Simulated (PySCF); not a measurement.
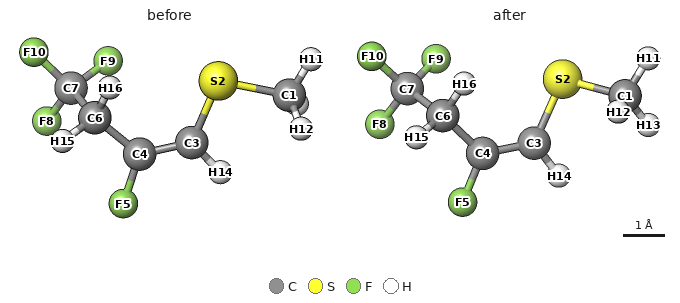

The structure of C₅H₆F₄S before (left) and after (right) a relaxation, at one scale.

The picture is a ball-and-stick view, seen face on.

The start comes from GFN2-xTB.

These are results of PBE0-D3(BJ)/def2-SVP geometry optimisation, gas phase (PySCF 2.14.0, density-fitted response routines), not measurements. 

Question: What changed between the two?

Answer: Over 9 geometry steps the energy falls by 3.11 kcal/mol. Largest force component: 0.84 eV/Å at the start, 0.017 eV/Å at the end. The atom that moves furthest after the best rigid fit is H12 (0.94 Å). By element the largest moves are H 0.94 Å, S 0.84 Å, C 0.48 Å, F 0.35 Å. Some distances before and after: C4–F5 1.355 → 1.336 Å, C1–H11 1.085 → 1.099 Å, C1–H12 1.086 → 1.099 Å, C6–C7 1.525 → 1.513 Å. Bond angles that change, for instance: C4–C6–C7 111.4° → 113.9°, S2–C3–H14 116.0° → 118.5°. Among other motions, groups turn about S2–C3 by about 45°. The run took about 4 core-minutes on a shared host.
